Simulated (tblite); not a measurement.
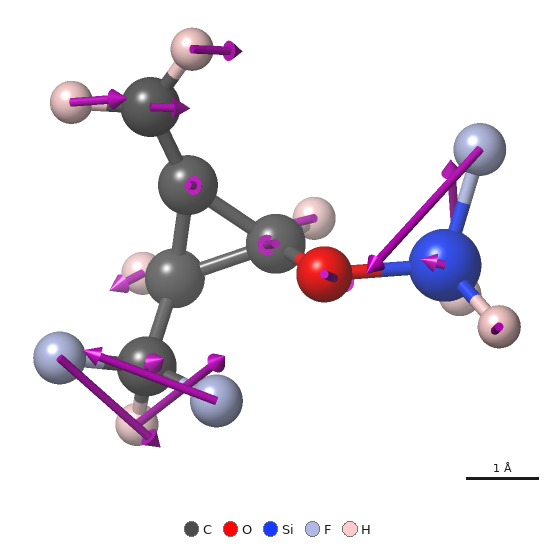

A relaxation of C5H7F3OSi. The starting structure is drawn; purple arrows show the displacements, at their true length. The two geometries are superimposed by the best rigid fit.

The picture is a ball-and-stick view, seen at a tilt.

Level of theory: tblite 0.8.0, GFN2-xTB geometry optimisation, gas phase. 

Q: What did the optimiser do to the structure, and how much energy did it gain?

A: After 268 geometry steps the energy has fallen by 29.0 kcal/mol. The largest move after the best rigid fit is that of an F atom, 2.70 Å. Largest moves by element: F 2.70 Å, H 2.41 Å, O 1.48 Å, C 0.79 Å, Si 0.35 Å. Among the contacts that change: O–Si 1.709 → 1.612 Å, F–Si 1.691 → 1.613 Å, C–C 1.520 → 1.464 Å, C–H 1.133 → 1.097 Å. Bond angles that change, for instance: C–O–Si 109.3° → 134.6°, O–Si–H 111.0° → 100.6°, C–C–O 111.4° → 121.8°. Among other motions, torsion angles change about C–C by about 145°, C–O by about 120°. Cost: 3.5 s on 1 thread of Arm Neoverse N1, on a shared host.
